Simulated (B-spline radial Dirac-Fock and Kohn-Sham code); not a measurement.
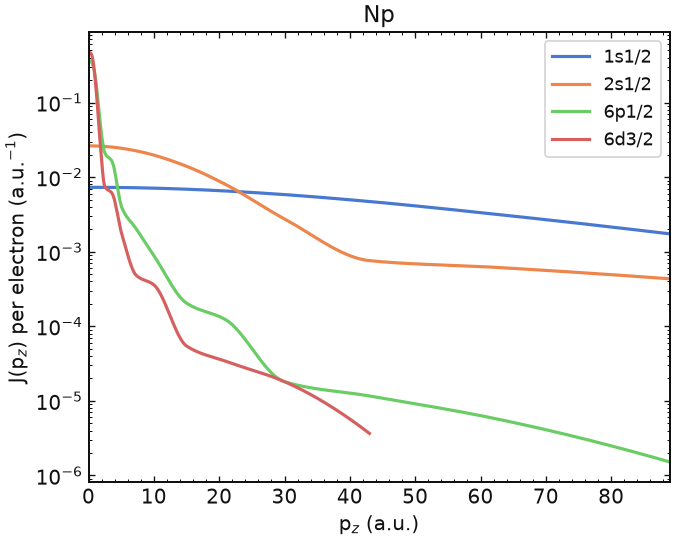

Compton profiles of the subshells 1s1/2, 2s1/2, 6p1/2 and 6d3/2, per electron. Species: the neptunium atom, configuration [Rn] 5f2 6d3 7s2, which is not the ground configuration. Level of theory: the impulse approximation on Dirac–Fock orbitals (average of configuration); calculated with a B-spline radial atomic code. Open shells are averaged over j.

Which of the subshells shown has the highest J(0), and what does that say?

Answer. 6d3/2, J(0) = 0.467 a.u.⁻¹. J(0) is half the mean of 1/p, so of those shown it has the most weight at low momentum.

Which of them has the largest mean momentum?

Answer. 1s1/2, ⟨p⟩ = 114 a.u.
